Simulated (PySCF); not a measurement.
# C4H13Al2N: what the fields show

Input file:

```
{"job": {"kind": "nmr", "xc": "PBE0", "basis": {"default": "pcSseg-1", "Al": "pcSseg-2"}}, "charge": 0, "multiplicity": 1}
Al    -0.800449    -1.155346     0.906204
C     -1.180550    -2.151919    -0.735587
C     -1.371379    -1.813345     2.664574
N      0.109067     0.395683     0.836516
Al     0.839991     1.344334    -0.505665
C      1.749491     3.032298    -0.096321
C      0.698785     0.686427    -2.346846
H     -2.194297    -2.585294    -0.707140
H     -1.095369    -1.549095    -1.652281
H     -0.485240    -3.003690    -0.839712
H     -2.051976    -1.100364     3.161668
H     -0.513038    -1.946782     3.345367
H     -1.897564    -2.779382     2.603503
H      0.248463     0.825925     1.751843
H      1.253183     3.876529    -0.605781
H      2.788923     3.020337    -0.467863
H      1.784223     3.269093     0.979007
H     -0.345036     0.723156    -2.704369
H      1.024201    -0.362747    -2.441955
H      1.300981     1.288330    -3.045820
```

Command:

```sh
OMP_NUM_THREADS=1 python probes_run.py task.json out
```

Geometry: PBE0-D3(BJ)/def2-SVP.

These are results of PBE0/pcSseg-1 Al:pcSseg-2, SCF density, gas phase, non-relativistic (PySCF 2.14.0), not measurements.

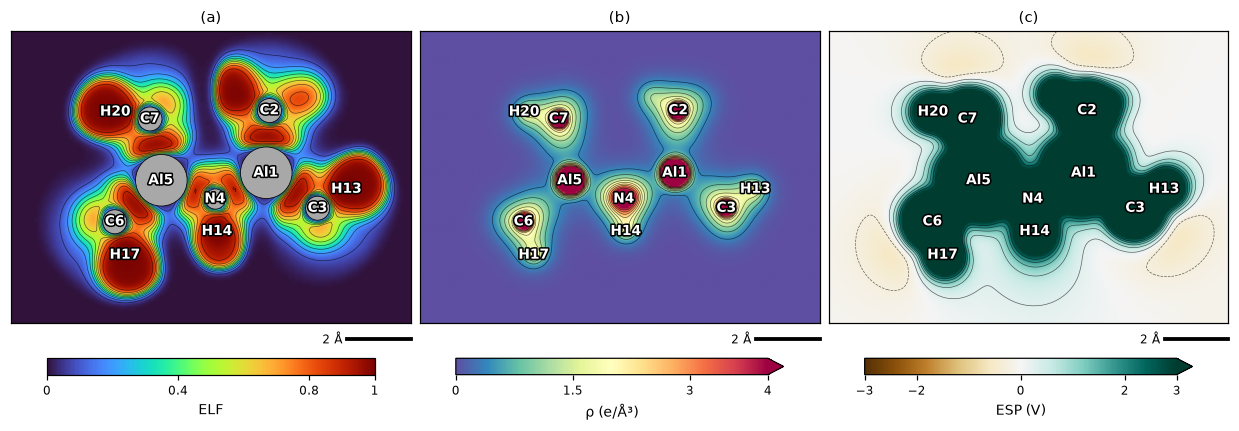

Figure 1. (a) ELF; (b) total electron density; (c) electrostatic potential on the plane of atoms Al5, N4 and H14. Grey discs cover the atomic cores in the ELF map.

What do the fields say about this system?

Answer.
- The plane passes through Al, C, N and H nuclei.
- Al–N (1.80 Å): ρ is about 0.85 e/Å³ halfway; the ELF peaks at about 0.90 in the valence shell of N, 0.7 Å from its nucleus, and is about 0.70 at the midpoint.
- C–Al (1.96 Å): the density is about 0.74 e/Å³ at the midpoint; the ELF peaks at about 0.95 between the atoms; a shared but strongly polarised pair.
- N–H (1.02 Å): ρ at the midpoint is about 2.7 e/Å³; the ELF climbs to about 1 towards the hydrogen, as it does in any bond to H; a covalent bond by its length.
- C–H (1.10 Å): ρ at the midpoint is about 1.9 e/Å³; the ELF climbs to about 1 towards the hydrogen (an ordinary covalent bond to hydrogen).
- In this plane, outside the dense part of the molecule, the potential is most negative (−0.6 V) near C2.

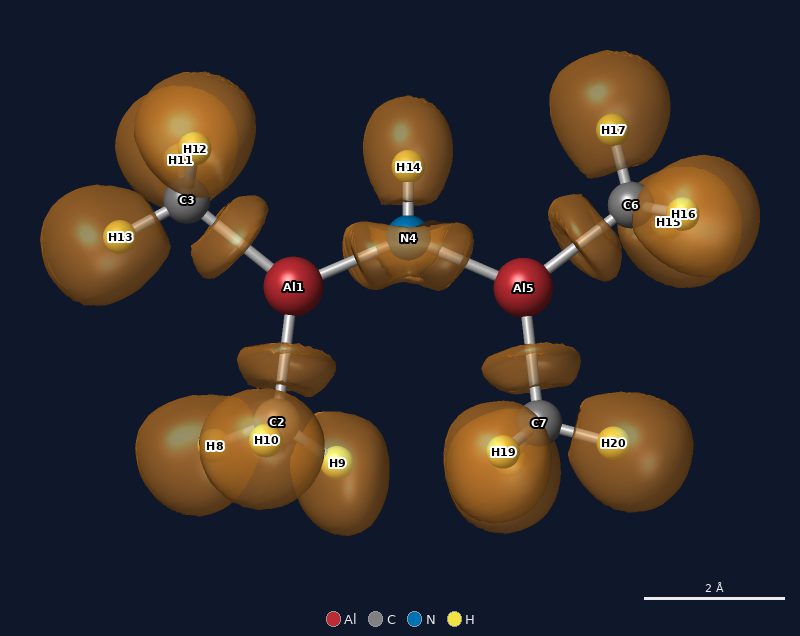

Figure 2. Isosurface of the ELF at 0.8 (orange), seen across its widest extent. Only the valence region is drawn (cores and ρ < 0.01 e/Å³ removed).

Describe the localisation domains.

Answer. At this value the surface marks out four regions between bonded Al–C atoms (shared pairs), 13 regions around hydrogen nuclei and one region wrapped around N (its valence shell).

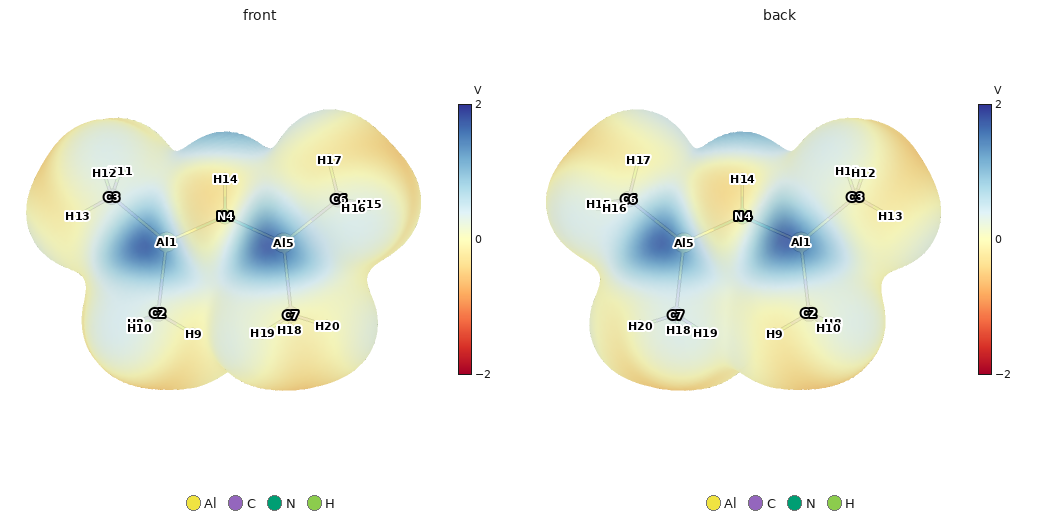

Figure 3. The molecular electrostatic potential painted on the density surface at 0.001 e/bohr³, seen from the front and from behind; the colour scale runs from red (negative) to blue (positive).

Which sites attract a positive test charge, and which a negative one?

Answer. A positive charge is drawn to the negative regions and a negative charge to the positive ones. The most negative region (about −0.5 V) lies over C2, C3, C6 and C7, the most positive (about +1.7 V) over Al1 and Al5.

What dipole moment does the calculation give?

Answer. Its dipole moment is 0.47 D.

The PBE0/pcSseg-1 Al:pcSseg-2 NMR shielding run behind this (20 atoms in its input) took 52 s of wall time on one thread of AMD EPYC 7B13, with a peak memory of 1.2 GiB. The host was shared with other jobs.
